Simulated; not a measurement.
# Be4Ag: a closer look at a trial structure

The task, for Be4Ag: compute bands, density of states and charges.

Computed with an electronic-structure code (DFT PBE, scalar-relativistic, plane waves, PAW, unless a step's input says otherwise).

## (1) Starting point

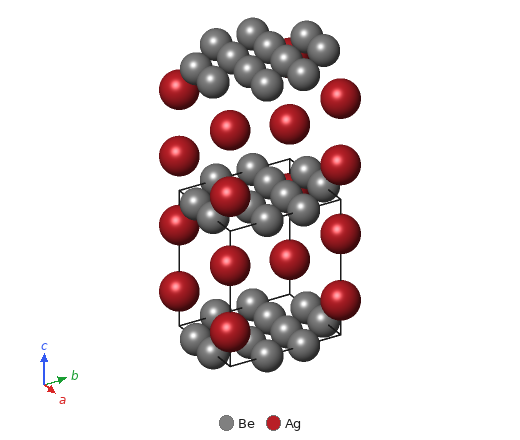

The starting structure, seen slightly off an axis (beryllium grey, silver red). 1×1×2 cells are drawn. Atoms on the faces are drawn again on the opposite ones.

As a file:

```
Be Ag
1.0
     6.37454    0.00000    0.00000
    -3.18727    5.52051    0.00000
     0.00000    0.00000    5.41334
Be Ag
8 2
Direct
  0.66545 0.00000 0.00000
  0.00000 0.66545 0.00000
  0.33455 0.33455 0.00000
  0.33455 0.00000 0.00000
  0.00000 0.33455 0.00000
  0.66545 0.66545 0.00000
  0.33333 0.66667 0.00000
  0.66667 0.33333 0.00000
  0.00000 0.00000 0.25487
  0.00000 0.00000 0.74513
```

The cell was relaxed beforehand at this level, from a generated guess; it is a trial structure. At a tolerance of 0.05 Å it has space group P6/mmm (No. 191); it has 19.05 Å³/atom, an uncorrected energy of +0.68 eV/atom over the elements.

## (2) Static run: bands, density of states and charges

File input.yaml:

```yaml
crystal:
  lattice:
    - [6.3745390194, 0.0, 0.0]
    - [-3.1872695097, 5.5205127282, 0.0]
    - [0.0, 0.0, 5.4133428995]
  atoms:
    - { symbol: Be, position: [0.6654508394, 0.0, 0.0] }
    - { symbol: Be, position: [0.0, 0.6654508394, 0.0] }
    - { symbol: Be, position: [0.3345491606, 0.3345491606, 0.0] }
    - { symbol: Be, position: [0.3345491606, 0.0, 0.0] }
    - { symbol: Be, position: [0.0, 0.3345491606, 0.0] }
    - { symbol: Be, position: [0.6654508394, 0.6654508394, 0.0] }
    - { symbol: Be, position: [0.3333333333, 0.6666666667, 0.0] }
    - { symbol: Be, position: [0.6666666667, 0.3333333333, 0.0] }
    - { symbol: Ag, position: [0.0, 0.0, 0.2548694535] }
    - { symbol: Ag, position: [0.0, 0.0, 0.7451305465] }
basis:
  ecutwfc: 420
kpoints:
  mp_grid: { grid: [6, 6, 8] }
  band_path:
    path:
      - [[0.0, 0.0, 0.0], [0.5, 0.0, 0.0], [0.33333333, 0.33333333, 0.0], [0.0, 0.0, 0.0], [0.0, 0.0, 0.5], [0.5, 0.0, 0.5], [0.33333333, 0.33333333, 0.5], [0.0, 0.0, 0.5]]
      - [[0.5, 0.0, 0.5], [0.5, 0.0, 0.0]]
      - [[0.33333333, 0.33333333, 0.5], [0.33333333, 0.33333333, 0.0]]
    npoints: 14
hamiltonian:
  xc: pbe
scf:
  occupations: { method: gaussian, width: 0.1 }
  n_extra_bands: 25
output:
  forces: true
  stress: true
  eigenvalues: true
  populations: true
  dos: { projected: true, de: 0.02, nscf_kmesh: { grid: [8, 8, 10] } }
  bader: true
  write_density: true
  write_potential: true
  elf: true
  volumetric_format: npy
```

Run with:

```sh
> dft run input.yaml --threads 1 --pin off --max-ram 2560MiB --backend cpu --events-out ev --progress --plain --runs-dir out
```

The log of the run:

```text
Warning: RAYON_NUM_THREADS=1 ignored (pool sized by the plan → 1); use --threads N
scf.n_extra_bands = 25 over 27 filled bands (N_el = 54.0): the run solves 52 bands
Engine: dft, x86_64-unknown-linux-gnu
Pseudopotentials: kind: paw
Pseudopotential: Be, paw, valence charge 2, recommended cutoff 420 eV (normal), Be.paw
Pseudopotential: Ag, paw, valence charge 19, recommended cutoff 420 eV (normal), Ag.paw
Functional definition: PBE
  parameter kappa = 0.804
  parameter beta = 0.06672455060314922
  exchange = pbe_x(kappa = kappa, mu = beta*pi^2/3)
  correlation = pbe_c(beta = beta)
Crystal: 10 atoms, lattice volume = 190.499 Å³
Basis set: ecut = 420 eV, 3691 PW (Γ), exchange–correlation on 90×90×80 points (8 copies of the dense FFT grid, shifted against one another)
Bands: 52, of which v1, the nominal top of the filled ones, is band 27 counted from 1 (26 counted from 0)
Symmetry: 24 space group operations
Space group: P6/mmm (ITA 191), of the structure as read, at distance tolerance 5.8e-5 Å
k-points: 35 of 288
Non-local potential: Be, projectors of the file, l = 0: 2, l = 1: 2, l = 2: 1
Non-local potential: Ag, projectors of the file, l = 0: 3, l = 1: 2, l = 2: 2, l = 3: 1
PAW form: soft (Blöchl's): semilocal exchange-correlation on the pseudo side does not see the compensation charge
PAW one-centre angular grid: Be, 110 points (default); XC on 64 Gauss nodes
PAW one-centre angular grid: Ag, 590 points (default); XC on 64 Gauss nodes
Initial density: superposition of atomic densities (neutral atoms: chi_scale 0, normalization atom), corrected by the library's trained network
Initial wavefunctions: pseudopotential atomic-orbital guess
Functional: x = pbe(κ = 0.804, μ = 0.2195149727645171), c = pbe(β = 0.06672455060314922)
SCF iter   1: F=—  HF=-15916.435717 eV  |F-HF|=—  |Δ(HF+E_count)|=         —  Δρ=4.28e-3  dr2=1.06e-1  ethr=1.77e-3  ⟨swp⟩=8.1  Hψ=9598  notcnv=0  defer=349
preconditioner: auto → LDOS  [metal: Δε(μ)=0.040 eV  Ē_g=10.864 eV  σ=0.100 eV  W_gap=0.22  n_scr=26 (ndim 8)  ℏωp=16.6 eV  f_vac=0.186  D(μ)=3.78/eV (n_scr^D=20)  β→1.0]
SCF iter   2: F=—  HF=-15916.418567 eV  |F-HF|=—  |Δ(HF+E_count)|=   1.71e-2  Δρ=3.60e-3  dr2=3.16e-2  ethr=1.96e-4  ⟨swp⟩=2.0  Hψ=2971  notcnv=0  defer=628
SCF iter   3: F=—  HF=-15916.416755 eV  |F-HF|=—  |Δ(HF+E_count)|=   1.81e-3  Δρ=2.20e-3  dr2=1.40e-2  ethr=5.86e-5  ⟨swp⟩=2.1  Hψ=2125  notcnv=0  defer=628
SCF iter   4: F=—  HF=-15916.414123 eV  |F-HF|=—  |Δ(HF+E_count)|=   2.63e-3  Δρ=7.59e-4  dr2=2.86e-3  ethr=2.60e-5  ⟨swp⟩=2.5  Hψ=1718  notcnv=0  defer=628
SCF iter   5: F=—  HF=-15916.413513 eV  |F-HF|=—  |Δ(HF+E_count)|=   6.10e-4  Δρ=3.72e-4  dr2=2.93e-4  ethr=5.30e-6  ⟨swp⟩=2.0  Hψ=1804  notcnv=0  defer=628
SCF iter   6: F=—  HF=-15916.413446 eV  |F-HF|=—  |Δ(HF+E_count)|=   6.74e-5  Δρ=3.67e-5  dr2=4.76e-6  ethr=5.42e-7  ⟨swp⟩=2.1  Hψ=1896  notcnv=0  defer=628
SCF iter   7: F=—  HF=-15916.413320 eV  |F-HF|=—  |Δ(HF+E_count)|=   1.26e-4  Δρ=8.79e-6  dr2=1.32e-7  ethr=8.81e-9  ⟨swp⟩=2.0  Hψ=2043  notcnv=0  defer=628
SCF iter   8: F=-15916.413320 eV  HF=-15916.413320 eV  |F-HF|=8.33e-9  |Δ(HF+E_count)|=   4.10e-7  Δρ=2.09e-6  dr2=7.82e-9  ethr=1.85e-10  ⟨swp⟩=18.9  Hψ=14427  notcnv=0
SCF 1 converged in 8 iterations: F = -15916.413320 eV  dr2 = 7.82e-9
NSCF: frozen V_eff on 129 k-points
NSCF: frozen V_eff on 60 k-points
```

Wall time 5.9 min (1 thread of Intel Xeon Platinum 8488C (Sapphire Rapids), shared host).

Time ran out before the run ended; nothing from it is used below.

## (3) Electronic structure at the relaxed geometry

Changes to input.yaml since step 2:

```diff
@@ -20,8 +20,2 @@
   mp_grid: { grid: [6, 6, 8] }
-  band_path:
-    path:
-      - [[0.0, 0.0, 0.0], [0.5, 0.0, 0.0], [0.33333333, 0.33333333, 0.0], [0.0, 0.0, 0.0], [0.0, 0.0, 0.5], [0.5, 0.0, 0.5], [0.33333333, 0.33333333, 0.5], [0.0, 0.0, 0.5]]
-      - [[0.5, 0.0, 0.5], [0.5, 0.0, 0.0]]
-      - [[0.33333333, 0.33333333, 0.5], [0.33333333, 0.33333333, 0.0]]
-    npoints: 14
 hamiltonian:
@@ -37,3 +31,3 @@
   dos: { projected: true, de: 0.02, nscf_kmesh: { grid: [8, 8, 10] } }
-  bader: true
+  bader: false
   write_density: true
```

Run with:

```sh
> dft run input.yaml --threads 1 --pin off --max-ram 2560MiB --backend cpu --events-out ev --progress --plain --runs-dir out
```

The log of the run:

```text
Warning: RAYON_NUM_THREADS=1 ignored (pool sized by the plan → 1); use --threads N
scf.n_extra_bands = 25 over 27 filled bands (N_el = 54.0): the run solves 52 bands
[... 9 set-up lines as earlier in the session ...]
Crystal: 10 atoms, lattice volume = 190.499 Å³
Basis set: ecut = 420 eV, 3691 PW (Γ), exchange–correlation on 90×90×80 points (8 copies of the dense FFT grid, shifted against one another)
Bands: 52, of which v1, the nominal top of the filled ones, is band 27 counted from 1 (26 counted from 0)
[... 2 set-up lines as earlier in the session ...]
k-points: 35 of 288
[... 8 set-up lines as earlier in the session ...]
SCF iter   1: F=—  HF=-15916.435717 eV  |F-HF|=—  |Δ(HF+E_count)|=         —  Δρ=4.28e-3  dr2=1.06e-1  ethr=1.77e-3  ⟨swp⟩=8.1  Hψ=9598  notcnv=0  defer=349
preconditioner: auto → LDOS  [metal: Δε(μ)=0.040 eV  Ē_g=10.864 eV  σ=0.100 eV  W_gap=0.22  n_scr=26 (ndim 8)  ℏωp=16.6 eV  f_vac=0.186  D(μ)=3.78/eV (n_scr^D=20)  β→1.0]
SCF iter   2: F=—  HF=-15916.418567 eV  |F-HF|=—  |Δ(HF+E_count)|=   1.71e-2  Δρ=3.60e-3  dr2=3.16e-2  ethr=1.96e-4  ⟨swp⟩=2.0  Hψ=2971  notcnv=0  defer=628
SCF iter   3: F=—  HF=-15916.416755 eV  |F-HF|=—  |Δ(HF+E_count)|=   1.81e-3  Δρ=2.20e-3  dr2=1.40e-2  ethr=5.86e-5  ⟨swp⟩=2.1  Hψ=2125  notcnv=0  defer=628
SCF iter   4: F=—  HF=-15916.414123 eV  |F-HF|=—  |Δ(HF+E_count)|=   2.63e-3  Δρ=7.59e-4  dr2=2.86e-3  ethr=2.60e-5  ⟨swp⟩=2.5  Hψ=1718  notcnv=0  defer=628
SCF iter   5: F=—  HF=-15916.413513 eV  |F-HF|=—  |Δ(HF+E_count)|=   6.10e-4  Δρ=3.72e-4  dr2=2.93e-4  ethr=5.30e-6  ⟨swp⟩=2.0  Hψ=1804  notcnv=0  defer=628
SCF iter   6: F=—  HF=-15916.413446 eV  |F-HF|=—  |Δ(HF+E_count)|=   6.74e-5  Δρ=3.67e-5  dr2=4.76e-6  ethr=5.42e-7  ⟨swp⟩=2.1  Hψ=1896  notcnv=0  defer=628
SCF iter   7: F=—  HF=-15916.413320 eV  |F-HF|=—  |Δ(HF+E_count)|=   1.26e-4  Δρ=8.79e-6  dr2=1.32e-7  ethr=8.81e-9  ⟨swp⟩=2.0  Hψ=2043  notcnv=0  defer=628
SCF iter   8: F=-15916.413320 eV  HF=-15916.413320 eV  |F-HF|=8.33e-9  |Δ(HF+E_count)|=   4.10e-7  Δρ=2.09e-6  dr2=7.82e-9  ethr=1.85e-10  ⟨swp⟩=18.9  Hψ=14427  notcnv=0
SCF 1 converged in 8 iterations: F = -15916.413320 eV  dr2 = 7.82e-9
NSCF: frozen V_eff on 60 k-points
SCF converged after 8 iterations
Free energy (F): -15916.413320 eV
Harris-Foulkes:  -15916.413320 eV  (|F-HF|=8.33e-9)
Internal energy: -15916.392733 eV  (E = F + TS)
E sigma→0 (E₀):  -15916.403026 eV
Entropy (-TS):   -0.020587 eV (-2.059 meV/atom)
Fermi energy:    3.468003 eV
--- Per-component energies (eV) ---
  E_band       = -1009.952691
  E_kinetic    = 1201.948049
  E_local      = -9872.767449  (includes V_loc(G=0)·N_el)
  E_nonlocal   = 198.273886
  E_hartree    = 4458.646070
  E_xc         = -517.475386
  E_vxc        = -622.100980  (∫ρ·V_xc dr)
  E_paw        = -8279.307149  (= ΣΔE_a)
  E_vpaw       = -832.604071  (= ΣTr[D̂ρ^β])
  E_aug_tail   = 0.000618  (compensation charges beyond the density's cutoff)
  E_ewald      = -3105.711373
  E_smearing   = -0.020587  (= −TS)
  E_closure    = -0.000000  (closes the sum)
  Σ components = -15916.413320   (vs F -15916.413320, Δ=0.00e0)
--- Forces (eV/Å), atoms counted from 1 ---
  atom   1  Be    -0.00039370     0.00000000    -0.00000000
  atom   2  Be     0.00019685    -0.00034095     0.00000000
  atom   3  Be     0.00019685     0.00034095     0.00000000
  atom   4  Be     0.00039370    -0.00000000     0.00000000
  atom   5  Be    -0.00019685     0.00034095    -0.00000000
  atom   6  Be    -0.00019685    -0.00034095     0.00000000
  atom   7  Be     0.00000000     0.00000000    -0.00000000
  atom   8  Be     0.00000000    -0.00000000     0.00000000
  atom   9  Ag    -0.00000000    -0.00000000     0.00263638
  atom  10  Ag     0.00000000     0.00000000    -0.00263638
  max |Σ_I F_I| component: 1.07e-17 eV/Å
--- Stress (GPa, compression-positive) ---
       -0.015972       0.000000       0.000000
       -0.000000      -0.015972      -0.000000
        0.000000      -0.000000      -0.000640
  P = ⅓ Tr σ = -0.0109 GPa (-0.109 kbar)
--- Band table (eV; the first three rows and the last of 35) ---
  k-point 0: bands = ["-89.0573", "-89.0421", "-52.6587", "-52.4952", "-52.4952", "-52.4782", "-52.4782", "-52.4756", "-4.0044", "-2.8192", "-2.7612", "-2.7612", "-1.8280", "-1.8280", "-1.2097", "-1.2097", "-0.7348", "-0.6494", "-0.6494", "-0.1289", "-0.0905", "0.2563", "0.2563", "0.7458", "0.7458", "2.4614", "3.9250", "5.8851", "5.8851", "6.0162", "6.0162", "6.4550", "6.4550", "6.9865", "6.9865", "7.0559", "7.9072", "9.1401", "10.8322", "10.8322", "10.8672", "10.8672", "10.9848", "12.9337", "12.9671", "13.1531", "13.6416", "13.7342", "13.7342", "13.8273", "13.8273", "14.3073"]
  k-point 1: bands = ["-89.0568", "-89.0427", "-52.6521", "-52.4946", "-52.4946", "-52.4824", "-52.4789", "-52.4789", "-3.9557", "-2.7515", "-2.7221", "-2.7221", "-1.8128", "-1.8128", "-1.2273", "-1.2273", "-0.8016", "-0.7725", "-0.7725", "-0.1092", "-0.0844", "0.2614", "0.2614", "0.8564", "0.8564", "1.9480", "4.3393", "5.6372", "5.6372", "6.0182", "6.0182", "6.6200", "6.6200", "6.8874", "6.8874", "6.9499", "7.7097", "9.7236", "11.0730", "11.0730", "11.0980", "11.0980", "11.2034", "12.8419", "13.0577", "13.1193", "13.6988", "13.7442", "13.7442", "13.8376", "13.8376", "14.3205"]
  k-point 2: bands = ["-89.0552", "-89.0442", "-52.6333", "-52.5015", "-52.4928", "-52.4928", "-52.4806", "-52.4806", "-3.8381", "-2.6138", "-2.6138", "-2.5396", "-1.7719", "-1.7719", "-1.2739", "-1.2739", "-1.0424", "-1.0424", "-0.9855", "-0.0696", "-0.0686", "0.2738", "0.2738", "1.0886", "1.0886", "1.1250", "4.7708", "5.2306", "5.2306", "6.0235", "6.0235", "6.6763", "6.6763", "6.7238", "6.8321", "6.8321", "7.8702", "10.7899", "11.6749", "11.6749", "11.7086", "11.7199", "11.7199", "12.7510", "12.9250", "13.1459", "13.7568", "13.7568", "13.8726", "13.8726", "13.8967", "13.9071"]
  k-point 34: bands = ["-89.0517", "-89.0478", "-52.5853", "-52.5500", "-52.4882", "-52.4882", "-52.4852", "-52.4852", "-2.9123", "-2.8115", "-2.8115", "-1.7437", "-1.7437", "-1.6578", "-1.4692", "-1.4353", "-1.4353", "-1.3473", "-1.3473", "-1.0996", "-1.0996", "0.9150", "1.1144", "1.7687", "1.7687", "2.5688", "2.6592", "2.6592", "4.0843", "4.0843", "7.0625", "7.2112", "7.2112", "8.7383", "9.0172", "9.0172", "9.4804", "11.0952", "11.0952", "11.4853", "11.4853", "11.9424", "11.9755", "12.2482", "12.2482", "13.0714", "13.0714", "13.1213", "13.4032", "13.4032", "13.7798", "14.3514"]
--- Löwdin populations: 10 sites ---
  site symbol       q [e]
     0     Be      1.2693
     1     Be      1.2693
     2     Be      1.2693
     3     Be      1.2693
     4     Be      1.2693
     5     Be      1.2693
     6     Be      1.2436
     7     Be      1.2436
     8     Ag     19.1550
     9     Ag     19.1550
  spilling = 0.103467 (of n_electrons = 54.000000)
```

Wall time 21 s (1 thread of Intel Xeon Platinum 8488C (Sapphire Rapids), shared host); peak memory 0.72 GiB.

Per atom:

| atom | Löwdin electrons |
| --- | --- |
| Be1 | 1.27 |
| Be2 | 1.27 |
| Be3 | 1.27 |
| Be4 | 1.27 |
| Be5 | 1.27 |
| Be6 | 1.27 |
| Be7 | 1.24 |
| Be8 | 1.24 |
| Ag9 | 19.15 |
| Ag10 | 19.15 |

The Löwdin counts miss 5.59 of the 54 electrons, which the atomic orbitals do not span, so they are no charges.

States per cell in windows of 1 eV, from dos.tsv and pdos.tsv (zero at the Fermi level):

| from | to | total | Be 2s | Ag 5s | Ag 4d |
| --- | --- | --- | --- | --- | --- |
| -7 | -6 | 4.80 | 1.82 | 0.30 | 2.57 |
| -6 | -5 | 6.69 | 1.34 | 0.05 | 5.16 |
| -5 | -4 | 12.35 | 1.28 | 0.24 | 10.58 |
| -4 | -3 | 2.75 | 1.67 | 0.21 | 0.58 |
| -3 | -2 | 2.84 | 1.31 | 0.79 | 0.20 |
| -2 | -1 | 4.57 | 1.65 | 0.52 | 0.31 |
| -1 | 0 | 2.87 | 0.38 | 0.25 | 0.09 |
| 0 | 1 | 4.40 | 0.71 | 0.23 | 0.15 |
| 1 | 2 | 2.64 | 0.14 | 0.15 | 0.04 |
| 2 | 3 | 1.58 | 0.02 | 0.08 | 0.01 |
| 3 | 4 | 1.93 | 0.03 | 0.08 | 0.01 |
| 4 | 5 | 3.33 | 0.25 | 0.11 | 0.02 |
| 5 | 6 | 6.08 | 1.49 | 0.16 | 0.03 |

Below -7 eV lie 17 or so more states.

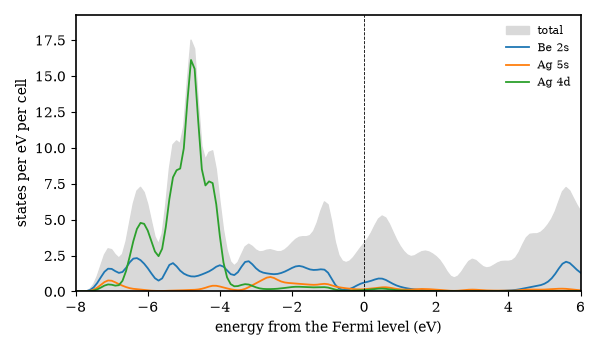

Total and projected density of states, smoothed over about 0.40 eV.

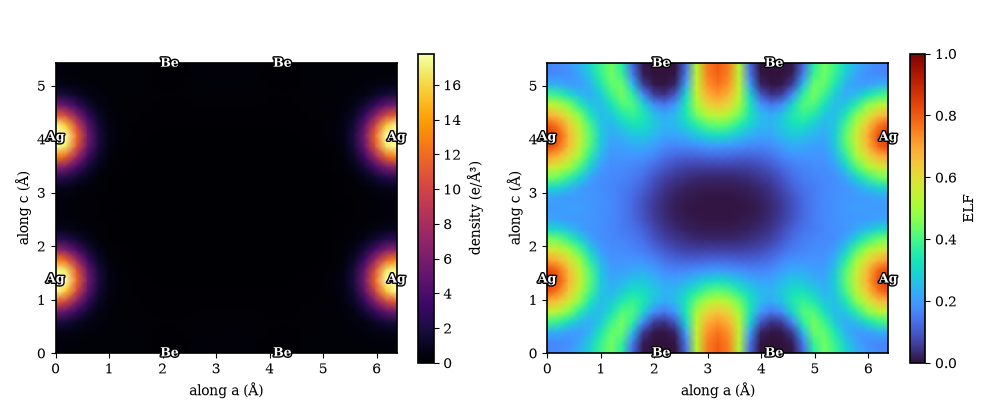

Density (left) and ELF (right) in a lattice plane of the grid's cell (edges 6.37 and 5.41 Å, at 0.000 of the third edge), which holds Be and Ag. Only atoms in the plane are labelled; the density scale stops at 17.80 e/Å³. Both are smooth fields of the valence electrons: close to the nuclei they are not physical.

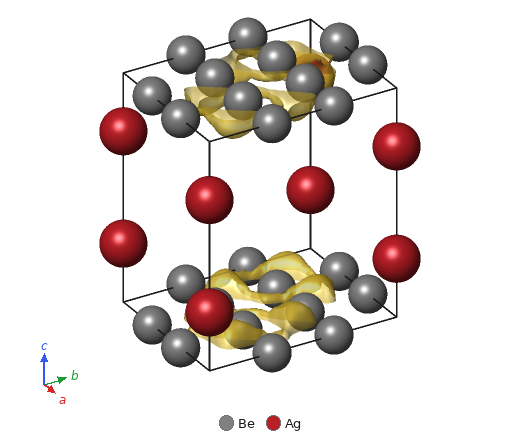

Surface of ELF = 0.85, drawn in one cell.

The highest ELF values outside the cores: 0.91 between the atoms, 1.2 Å from Be.

## (4) The same system, input altered

Changes to input.yaml since step 3:

```diff
@@ -17,3 +17,3 @@
 basis:
-  ecutwfc: 420
+  ecutwfc: "400 K"
 kpoints:
@@ -24,13 +24,6 @@
   occupations: { method: gaussian, width: 0.1 }
-  n_extra_bands: 25
+  max_iter: 50
 output:
   forces: true
+  eigenvalues: true
   stress: true
-  eigenvalues: true
-  populations: true
-  dos: { projected: true, de: 0.02, nscf_kmesh: { grid: [8, 8, 10] } }
-  bader: false
-  write_density: true
-  write_potential: true
-  elf: true
-  volumetric_format: npy
```

Run with:

```sh
> dft run input.yaml --threads 1 --pin off --max-ram 2560MiB --backend cpu --events-out ev --progress --plain --runs-dir out
```

The log of the run:

```text
Error: inconsistent input (basis.ecutwfc, kpoints): the smallest per-k basis holds n_pw = 0 plane waves (k-point 1, counted from 0 among those solved) but the deck needs at least 28 band(s) per channel, and no run solves more bands than the smallest per-k basis has plane waves; raise basis.ecutwfc until the smallest per-k basis, which caps the automatic band count, holds at least 28 plane waves
```

Run time: 0.05 s. Hardware: 1 thread of Intel Xeon Platinum 8488C (Sapphire Rapids), shared host; peak memory 0.09 GiB.

## (5) What went wrong

Nothing was computed: the input was turned down at the start. It says: «inconsistent input (basis.ecutwfc, kpoints): the smallest per-k basis holds n_pw = 0 plane waves (k-point 1, counted from 0 among those solved) but the deck needs at least 28 band(s) per channel ...»

In the input, basis.ecutwfc is 400 K. The unit is at fault. At this value the smallest basis holds 0 plane waves, fewer than the 28 bands to be solved.

What to do: set basis.ecutwfc to 420.

## (6) Outcome

| quantity | value |
| --- | --- |
| gap | none (metal) |
| states at the Fermi level | 3.51 per eV per cell |

**Reading.** There is no gap at this level.
